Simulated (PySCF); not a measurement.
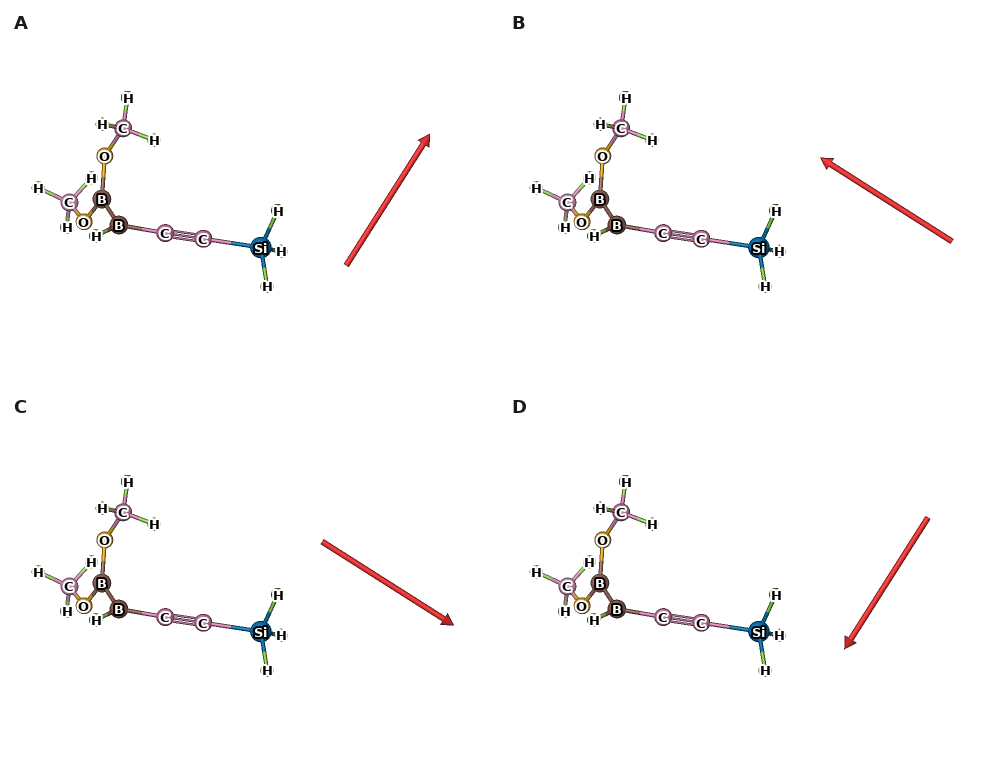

The same molecule four times, each with an arrow. Computed geometry: GFN2-xTB optimisation. No frequency run is at hand to confirm it as a minimum. Level of theory: PBE0/pcSseg-1, gas phase (PySCF 2.14.0).

Question: Which arrow points along the dipole moment, from the negative to the positive end?

Answer: A. The dipole moment is 1.76 D.

The geometry is semi-empirical. Around B, Si such bond lengths and angles can be off by a tenth of an ångström or more and by several degrees, and values that hang on the shape move with them.

The PBE0/pcSseg-1 NMR shielding run behind this (19 atoms in its input) took 36 s of wall time on one thread of Arm Neoverse V2, with a peak memory of 0.94 GiB. The host was shared with other jobs.
